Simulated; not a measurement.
# Layer-resolved density of states of YAlO₃ (001), YO below and AlO₂ above, 5 units

The density of states of YAlO₃ (001), YO below and AlO₂ above, 5 units, projected onto the atoms of each layer (PBE, 10 × 10 k-points in the plane). Symbols along the top name the layers, the dashed line is the valence edge. The brightest or darkest 1 % of values share one colour.

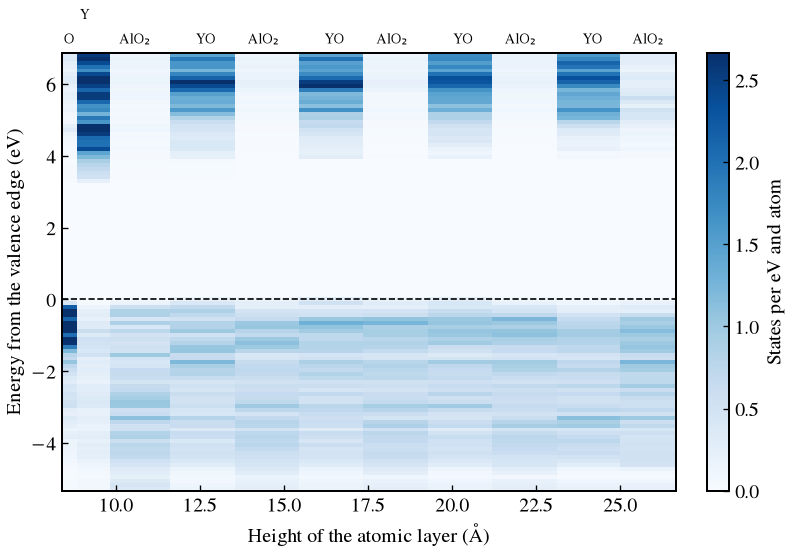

On this mesh of k-points the gap is 3.25 eV, and no layer has states in it. In the top 1 eV of the valence band the O layer at 8.6 Å has the most states per atom (2.63 per eV), in the lowest 1 eV of the conduction band the Y layer at 9.1 Å (0.98). Only some of the empty bands were computed, so the map stops below the last of them and may lack states near its top.

Measured cost: 8.4 min on 8 threads of Arm Neoverse N1, shared host (relaxation of atoms and DOS, PBE, YAlO3, 25 atoms, k-mesh 10×10×1, cutoff 420 eV).
